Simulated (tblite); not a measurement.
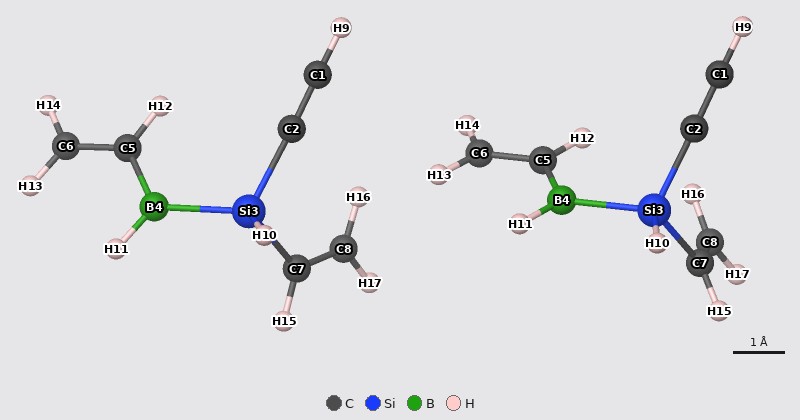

Two geometries of C6H9BSi, drawn at one scale. One is the start of a relaxation, the other its converged end. A ball-and-stick model, seen at a tilt.

The calculation used GFN2-xTB geometry optimisation, gas phase in tblite. 

Question: Which one is relaxed?

Answer: The left one is the relaxed one. Over 129 geometry steps the energy falls by 5.22 kcal/mol. The atom that moves furthest after the best rigid fit is H16 (1.46 Å). Largest moves by element: H 1.46 Å, C 0.76 Å, B 0.24 Å, Si 0.16 Å. Near-neighbour distances that change, for instance: Si3–C7 1.846 → 1.900 Å, C2–Si3 1.823 → 1.863 Å, B4–C5 1.583 → 1.546 Å, Si3–B4 1.929 → 1.963 Å. Bond angles that change, for instance: B4–Si3–H10 108.8° → 117.6°, C2–Si3–C7 109.9° → 105.3°, C2–Si3–H10 108.5° → 104.1°. Among other motions, groups turn about Si3–C7 by about 50°, Si3–B4 by about 35°.

Run time: the GFN2-xTB geometry optimisation behind this (17 atoms in its input) took 0.98 s on one thread of Arm Neoverse V1, with a peak memory of 0.18 GiB. The host was shared with other jobs.
